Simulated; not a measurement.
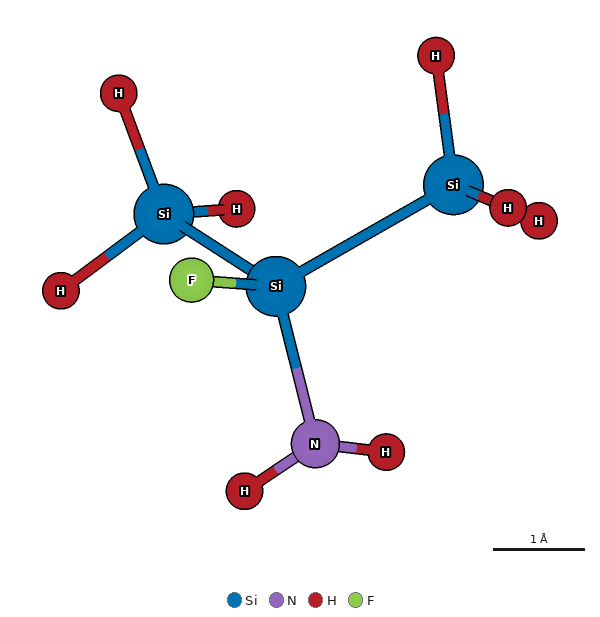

Figure 1. The structure as given in the input (ball-and-stick view, seen at a tilt). Bond lengths as drawn: F–Si 1.65 Å, H–N 1.05 Å, H–Si 1.45 Å, N–Si 1.80 Å and Si–Si 2.28 to 2.29 Å.

## Run report: Si$_{3}$NH$_{8}$F, molecular dynamics (part 1 of 2)

System: Si$_{3}$NH$_{8}$F.
Method: RKS r2SCAN/STO-3G.

One setting was made poor on purpose. It belongs to a series of runs on one base structure; here: dynamics from the start.

Input file
```yaml
crystal:
  periodic: [false, false, false]
  atoms:
    - { symbol: Si, position_ang: [0.038951, -0.018645, -0.010353] }
    - { symbol: "N", position_ang: [0.220606, -0.256582, 1.76395] }
    - { symbol: H, position_ang: [-0.705372, -0.575231, 2.152274] }
    - { symbol: H, position_ang: [0.352196, 0.677884, 2.233019] }
    - { symbol: F, position_ang: [1.594099, 0.092387, -0.553509] }
    - { symbol: Si, position_ang: [-1.060463, 1.901867, -0.59723] }
    - { symbol: H, position_ang: [-2.458925, 1.814732, -0.234995] }
    - { symbol: H, position_ang: [-0.516077, 3.062031, 0.075105] }
    - { symbol: H, position_ang: [-1.000125, 2.151088, -2.021409] }
    - { symbol: Si, position_ang: [-0.989978, -1.893495, -0.793341] }
    - { symbol: H, position_ang: [-2.173847, -2.17636, -0.010557] }
    - { symbol: H, position_ang: [-1.413012, -1.723588, -2.166035] }
    - { symbol: H, position_ang: [-0.131852, -3.055989, -0.735021] }
basis:
  gaussian: { orbitals: STO-3G }
hamiltonian:
  xc: r2scan
md:
  timestep: 2.0
  n_steps: 40
  ensemble: nvt_langevin
  temperature: 700.0
  initial_velocities: maxwell_boltzmann
  seed: 391241
  friction: 0.005
```

Hardware: 1 thread of Arm Neoverse V1, 24 GiB of memory available, shared host.

Launched with:
```bash
dft run input.yaml --threads 1 --pin off --max-ram 2048MiB --backend cpu --events-out ev --progress --plain --runs-dir out
```

Output
```
Engine: dft, aarch64-unknown-linux-gnu
Functional definition: r2SCAN
  parameter k0 = 0.174
  parameter k1 = 0.065
  parameter a1 = 4.9479
  exchange = r2scan_x(k0 = k0, k1 = k1, a1 = a1)
  correlation = r2scan_c
600 factors; integrals over basis functions are off by at most 1.1e-5 eV
mean field evaluation 1: about -27631.4852 eV, gradient 3.2e1 eV
mean field evaluation 2: about -27626.5927 eV, gradient 5.2e1 eV
mean field evaluation 4: about -27634.9079 eV, gradient 1.8e0 eV
mean field evaluation 8: about -27634.8531 eV, gradient 2.0e-2 eV
mean field -27634.85306195 eV, -1015.5621184504 hartree, gradient 1.3e-5 eV, S^2 0.000000; 0 other end points of the search recorded, 0 dependent functions left out
the calculation of the forces begins
reference -27634.85306951 eV, -1015.5621187282 hartree; 33, 33 occupied and 12, 12 virtual orbitals, 600 factors
md step     0: t =     0.00 fs  T =   646.2 K  F+E_penalty+E_count = -27634.85306195 eV  E_kin = 1.085784 eV  (22 SCF iters)
these checks for a lower state are left out or cut short: starts, cluster_reference, orbital_swaps, neighbouring_geometries, increment
600 factors; integrals over basis functions are off by at most 1.1e-5 eV
mean field evaluation 16: about -27634.5036 eV, gradient 3.5e-2 eV
mean field -27634.43449855 eV, -1015.5467365293 hartree, gradient 2.4e-5 eV, S^2 0.000000; 0 other end points of the search recorded, 0 dependent functions left out
[... from here on the field's lines of each further geometry are left out, up to the last ...]
md step     1: t =     2.00 fs  T =   442.0 K  F+E_penalty+E_count = -27634.43449855 eV  E_kin = 0.742664 eV  (24 SCF iters)
md step     2: t =     4.00 fs  T =   396.6 K  F+E_penalty+E_count = -27634.40719709 eV  E_kin = 0.666377 eV  (25 SCF iters)
md step     3: t =     6.00 fs  T =   442.0 K  F+E_penalty+E_count = -27634.46557781 eV  E_kin = 0.742716 eV  (25 SCF iters)
md step     4: t =     8.00 fs  T =   264.2 K  F+E_penalty+E_count = -27634.12996845 eV  E_kin = 0.443978 eV  (25 SCF iters)
md step     5: t =    10.00 fs  T =   310.8 K  F+E_penalty+E_count = -27634.14311598 eV  E_kin = 0.522179 eV  (25 SCF iters)
md step     6: t =    12.00 fs  T =   477.2 K  F+E_penalty+E_count = -27634.52085066 eV  E_kin = 0.801914 eV  (25 SCF iters)
md step     7: t =    14.00 fs  T =   284.4 K  F+E_penalty+E_count = -27634.11563359 eV  E_kin = 0.477893 eV  (25 SCF iters)
md step     8: t =    16.00 fs  T =   367.4 K  F+E_penalty+E_count = -27634.24118725 eV  E_kin = 0.617454 eV  (25 SCF iters)
md step     9: t =    18.00 fs  T =   482.7 K  F+E_penalty+E_count = -27634.41610947 eV  E_kin = 0.811045 eV  (25 SCF iters)
md step    10: t =    20.00 fs  T =   279.2 K  F+E_penalty+E_count = -27633.94128149 eV  E_kin = 0.469113 eV  (24 SCF iters)
md step    11: t =    22.00 fs  T =   250.2 K  F+E_penalty+E_count = -27633.89919777 eV  E_kin = 0.420509 eV  (25 SCF iters)
md step    12: t =    24.00 fs  T =   464.2 K  F+E_penalty+E_count = -27634.28799506 eV  E_kin = 0.780000 eV  (25 SCF iters)
md step    13: t =    26.00 fs  T =   429.3 K  F+E_penalty+E_count = -27634.11895483 eV  E_kin = 0.721359 eV  (25 SCF iters)
md step    14: t =    28.00 fs  T =   511.4 K  F+E_penalty+E_count = -27634.22148633 eV  E_kin = 0.859307 eV  (25 SCF iters)
md step    15: t =    30.00 fs  T =   618.1 K  F+E_penalty+E_count = -27634.51592852 eV  E_kin = 1.038707 eV  (25 SCF iters)
md step    16: t =    32.00 fs  T =   465.1 K  F+E_penalty+E_count = -27634.19512686 eV  E_kin = 0.781618 eV  (25 SCF iters)
md step    17: t =    34.00 fs  T =   511.6 K  F+E_penalty+E_count = -27634.21218354 eV  E_kin = 0.859674 eV  (23 SCF iters)
md step    18: t =    36.00 fs  T =   585.4 K  F+E_penalty+E_count = -27634.41627990 eV  E_kin = 0.983738 eV  (25 SCF iters)
md step    19: t =    38.00 fs  T =   341.8 K  F+E_penalty+E_count = -27633.95917973 eV  E_kin = 0.574324 eV  (24 SCF iters)
md step    20: t =    40.00 fs  T =   355.5 K  F+E_penalty+E_count = -27633.95323128 eV  E_kin = 0.597428 eV  (24 SCF iters)
md step    21: t =    42.00 fs  T =   528.3 K  F+E_penalty+E_count = -27634.34909229 eV  E_kin = 0.887762 eV  (23 SCF iters)
md step    22: t =    44.00 fs  T =   445.6 K  F+E_penalty+E_count = -27634.19777444 eV  E_kin = 0.748760 eV  (24 SCF iters)
md step    23: t =    46.00 fs  T =   399.0 K  F+E_penalty+E_count = -27634.08564319 eV  E_kin = 0.670393 eV  (25 SCF iters)
md step    24: t =    48.00 fs  T =   494.7 K  F+E_penalty+E_count = -27634.23482556 eV  E_kin = 0.831306 eV  (25 SCF iters)
md step    25: t =    50.00 fs  T =   393.0 K  F+E_penalty+E_count = -27634.06192627 eV  E_kin = 0.660432 eV  (24 SCF iters)
md step    26: t =    52.00 fs  T =   356.9 K  F+E_penalty+E_count = -27633.97741617 eV  E_kin = 0.599717 eV  (24 SCF iters)
md step    27: t =    54.00 fs  T =   398.8 K  F+E_penalty+E_count = -27634.21591538 eV  E_kin = 0.670071 eV  (23 SCF iters)
md step    28: t =    56.00 fs  T =   207.3 K  F+E_penalty+E_count = -27633.86206960 eV  E_kin = 0.348281 eV  (23 SCF iters)
md step    29: t =    58.00 fs  T =   201.2 K  F+E_penalty+E_count = -27633.85952924 eV  E_kin = 0.338074 eV  (24 SCF iters)
md step    30: t =    60.00 fs  T =   472.1 K  F+E_penalty+E_count = -27634.38753609 eV  E_kin = 0.793386 eV  (25 SCF iters)
md step    31: t =    62.00 fs  T =   436.8 K  F+E_penalty+E_count = -27634.33234277 eV  E_kin = 0.734045 eV  (25 SCF iters)
md step    32: t =    64.00 fs  T =   365.6 K  F+E_penalty+E_count = -27634.08596929 eV  E_kin = 0.614283 eV  (25 SCF iters)
md step    33: t =    66.00 fs  T =   460.9 K  F+E_penalty+E_count = -27634.23284769 eV  E_kin = 0.774449 eV  (25 SCF iters)
md step    34: t =    68.00 fs  T =   368.1 K  F+E_penalty+E_count = -27633.98506462 eV  E_kin = 0.618567 eV  (24 SCF iters)
md step    35: t =    70.00 fs  T =   316.2 K  F+E_penalty+E_count = -27633.80371328 eV  E_kin = 0.531337 eV  (25 SCF iters)
md step    36: t =    72.00 fs  T =   384.7 K  F+E_penalty+E_count = -27633.96203487 eV  E_kin = 0.646523 eV  (24 SCF iters)
md step    37: t =    74.00 fs  T =   322.4 K  F+E_penalty+E_count = -27633.93852185 eV  E_kin = 0.541732 eV  (24 SCF iters)
md step    38: t =    76.00 fs  T =   343.5 K  F+E_penalty+E_count = -27633.96304084 eV  E_kin = 0.577270 eV  (24 SCF iters)
md step    39: t =    78.00 fs  T =   553.7 K  F+E_penalty+E_count = -27634.45007072 eV  E_kin = 0.930453 eV  (25 SCF iters)
the calculation of the forces begins
reference -27634.20590789 eV, -1015.5383359776 hartree; 33, 33 occupied and 12, 12 virtual orbitals, 601 factors
601 factors; integrals over basis functions are off by at most 2.2e-5 eV
mean field -27634.20590040 eV, -1015.5383357022 hartree, gradient 1.7e-5 eV, S^2 0.000000; 1 other end points of the search recorded, 0 dependent functions left out
the calculation of the forces begins
reference -27634.20590789 eV, -1015.5383359775 hartree; 33, 33 occupied and 12, 12 virtual orbitals, 601 factors
md step    40: t =    80.00 fs  T =   440.3 K  F+E_penalty+E_count = -27634.20590040 eV  E_kin = 0.739871 eV  (24 SCF iters)
```

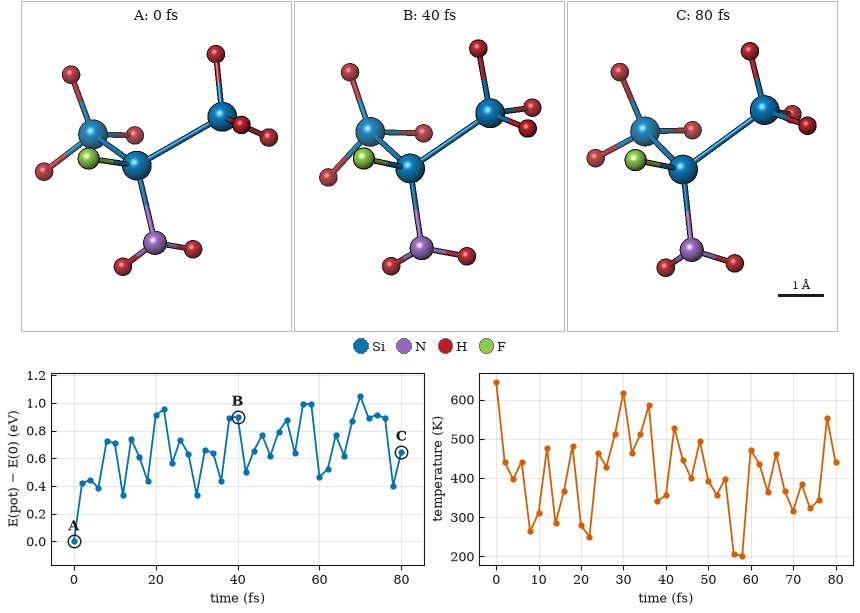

Figure 2. Frames of the molecular dynamics (ball-and-stick, seen at a tilt) above the curves, on which the letters mark them. The trajectory kept here has 41 frames over 80 fs. The temperature starts at 646 K, ranges from 201 to 646 K and averages 393 K over the second half. The potential energy ends 0.647 eV above its first value. After an unweighted best fit of the last frame on the first, the root-mean-square displacement is 0.40 Å, and H11 has moved furthest (0.86 Å).

```
Total energy: -27634.20590789 eV, -1015.5383359775 hartree
Atom 0 at     0.071574    -0.013254     0.110974 Å, force     0.202425     0.753771    -0.463595 eV/Å
Atom 1 at     0.259276    -0.166137     1.926694 Å, force    -1.814076     0.033835     1.388091 eV/Å
Atom 2 at    -0.525995    -0.802835     2.362400 Å, force     1.143947     0.488461    -1.118078 eV/Å
Atom 3 at    -0.096080     0.764025     2.375328 Å, force     0.673639    -0.758233    -0.837759 eV/Å
Atom 4 at     1.654483     0.279577    -0.345266 Å, force    -0.757971    -0.068263     0.193719 eV/Å
Atom 5 at    -1.343990     1.724958    -0.579241 Å, force     1.866061    -0.175734    -1.135630 eV/Å
Atom 6 at    -2.670316     1.256064    -0.404530 Å, force    -0.827435    -0.117247    -0.180519 eV/Å
Atom 7 at    -1.244835     3.023203    -0.001834 Å, force     0.069189     0.365694     0.756196 eV/Å
Atom 8 at    -1.017590     2.058070    -1.995541 Å, force    -0.572189    -0.610476     0.765927 eV/Å
Atom 9 at    -0.811166    -1.768913    -1.096573 Å, force    -2.124996     0.057129     3.025993 eV/Å
Atom 10 at    -2.311215    -1.607811    -0.779038 Å, force     1.892407    -0.604215    -0.340642 eV/Å
Atom 11 at    -0.761115    -1.547777    -2.456214 Å, force     0.407562     0.320805    -1.972599 eV/Å
Atom 12 at    -0.357075    -3.121472    -0.784918 Å, force    -0.158563     0.314473    -0.081103 eV/Å
Dipole moment:    -0.322502    -0.042048     0.058650 e Å
```

Trajectory as extended XYZ (Å, eV, eV/Å), 16 of the 41 frames kept, from step=0 to step=40
```
13
Properties=species:S:1:pos:R:3:forces:R:3 step=0 time_fs=0.0 energy=-27634.85306 temperature=646.2
Si    0.0390   -0.0186   -0.0104    0.0004  -0.0007  -0.0039
N     0.2206   -0.2566    1.7640    0.0043  -0.0055  -0.0076
H    -0.7054   -0.5752    2.1523   -0.0012   0.0007   0.0045
H     0.3522    0.6779    2.2330   -0.0016   0.0043   0.0014
F     1.5941    0.0924   -0.5535   -0.0055   0.0000   0.0043
Si   -1.0605    1.9019   -0.5972    0.0036  -0.0003   0.0024
H    -2.4589    1.8147   -0.2350   -0.0025  -0.0020   0.0009
H    -0.5161    3.0620    0.0751    0.0009   0.0035   0.0012
H    -1.0001    2.1511   -2.0214    0.0006   0.0004  -0.0032
Si   -0.9900   -1.8935   -0.7933    0.0031  -0.0006   0.0016
H    -2.1738   -2.1764   -0.0106   -0.0012   0.0004   0.0006
H    -1.4130   -1.7236   -2.1660   -0.0012   0.0002  -0.0033
H    -0.1319   -3.0560   -0.7350    0.0003  -0.0006   0.0010
13
Properties=species:S:1:pos:R:3:forces:R:3 step=3 time_fs=6.0 energy=-27634.46558 temperature=442.0
Si    0.0801    0.0001    0.0140   -1.3202  -0.5940  -0.1097
N     0.2148   -0.2415    1.8088   -0.5542  -0.5757  -0.4267
H    -0.7463   -0.6432    2.1241    1.1806   0.9832  -0.1308
H     0.2801    0.7367    2.2083   -0.4699  -0.2738   0.4206
F     1.6047    0.0638   -0.5740    0.3894   0.1245   0.0054
Si   -1.0908    1.9141   -0.5723   -0.0233  -0.5512  -0.6563
H    -2.5169    1.7644   -0.3257    0.2580   0.0690   0.4342
H    -0.5626    3.1048    0.0904   -0.2430  -0.1778  -0.3163
H    -1.0885    2.0126   -2.0367    0.3695   0.3234   0.4975
Si   -0.9796   -1.9000   -0.8332   -1.7015  -0.8760   0.3197
H    -2.2767   -2.3267   -0.1945    1.0376   1.0150  -0.1653
H    -1.4066   -1.8200   -2.2312    0.4766   0.2536   0.2628
H    -0.3022   -3.1726   -0.6919    0.6003   0.2799  -0.1351
13
Properties=species:S:1:pos:R:3:forces:R:3 step=5 time_fs=10.0 energy=-27634.14312 temperature=310.8
Si    0.1011    0.0081    0.0300   -1.7939  -0.6944  -0.3268
N     0.2119   -0.2398    1.8302    1.1729   1.0931  -0.3171
H    -0.7170   -0.5543    2.1338   -1.4097  -0.9959   0.1994
H     0.1580    0.7335    2.2547    0.5219  -0.0468  -0.1017
F     1.6164    0.0576   -0.5822    0.3570   0.1609   0.1209
Si   -1.1106    1.9168   -0.5578    1.1988  -1.9331  -1.9279
H    -2.4807    1.7632   -0.3174   -1.2414  -0.1392   0.6020
H    -0.6407    3.0975    0.0269    0.4090   1.1943   0.4551
H    -1.0531    1.9593   -2.0362    0.1691   0.3560   0.7876
Si   -0.9754   -1.9069   -0.8642   -1.4230  -1.1391   4.0444
H    -2.3593   -2.2963   -0.2375    2.0780   1.1024  -0.5920
H    -1.3265   -1.8338   -2.1732   -0.3144   0.4345  -2.8052
H    -0.2959   -3.1932   -0.6837    0.2756   0.6074  -0.1386
13
Properties=species:S:1:pos:R:3:forces:R:3 step=8 time_fs=16.0 energy=-27634.24119 temperature=367.4
Si    0.1157    0.0129    0.0518   -1.2909  -0.7710  -0.9281
N     0.2169   -0.2253    1.8613   -0.7550   0.3345   0.3772
H    -0.7617   -0.5968    2.1165    0.6499  -0.0937  -0.2551
H     0.1016    0.7491    2.2976    0.4094  -0.3431  -0.3090
F     1.6424    0.0664   -0.5966   -0.3538   0.1845   0.5052
Si   -1.1318    1.9003   -0.5467   -0.0972   0.3522   0.9745
H    -2.5844    1.7361   -0.2277    1.1102   0.0314  -0.3125
H    -0.7310    3.2460   -0.0310   -0.1778  -1.1147  -0.1901
H    -0.9512    1.9677   -1.9595   -0.2654   0.1597  -0.6505
Si   -0.9799   -1.9171   -0.8871    2.5658   2.5109  -2.5340
H    -2.2157   -2.0436   -0.3293   -2.3403  -0.4004   1.0986
H    -1.1921   -1.7501   -2.4168    0.3765  -0.2779   2.1935
H    -0.1972   -3.0824   -0.6407    0.1686  -0.5724   0.0302
```

Cost: the r2SCAN/STO-3G dynamics run behind this (13 atoms in its input) took 3.6 min of wall time on one thread of Arm Neoverse V1. The machine was shared, so the time is rough. The program was a development build.
